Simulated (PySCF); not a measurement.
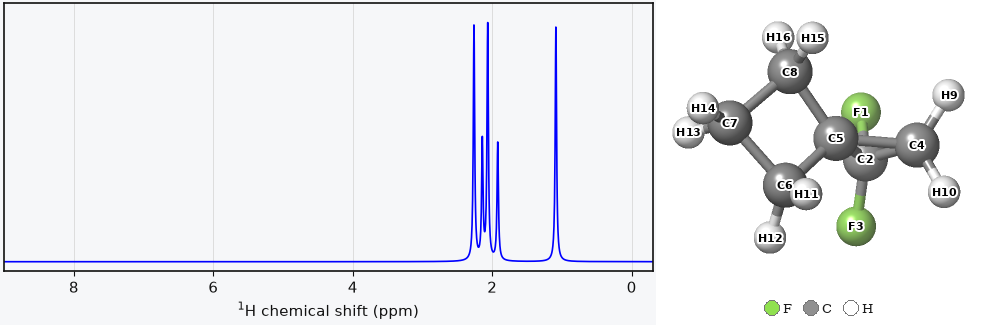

Spectrum and numbered structure of C₆H₈F₂, SMILES FC1(F)CC12CCC2. GIAO shifts, PBE0/pcSseg-1 (IEF-PCM dichloromethane) with PySCF, at a PBE0-D3(BJ)/def2-SVP geometry (no frequency check), against TMS for ¹H computed at the same level. fully decoupled, line heights follow the number of nuclei, widths are arbitrary (no quadrupolar broadening); values of one conformer, averaged over methyl-type rotors and exact or near symmetry.

Which atoms give which ¹H line?

| δ (ppm) | nuclei | atoms |
| --- | --- | --- |
| 2.26 | 2 | H11, H15 |
| 2.14 | 1 | H13 |
| 2.07 | 2 | H12, H16 |
| 1.92 | 1 | H14 |
| 1.09 | 2 | H9, H10 |

The order of signals that lie close, as those under 0.08 ppm apart, is within the error of the method.

The PBE0/pcSseg-1 NMR shielding run behind this (16 atoms in its input) needed 33 s (wall time) on one thread (processor not recorded).
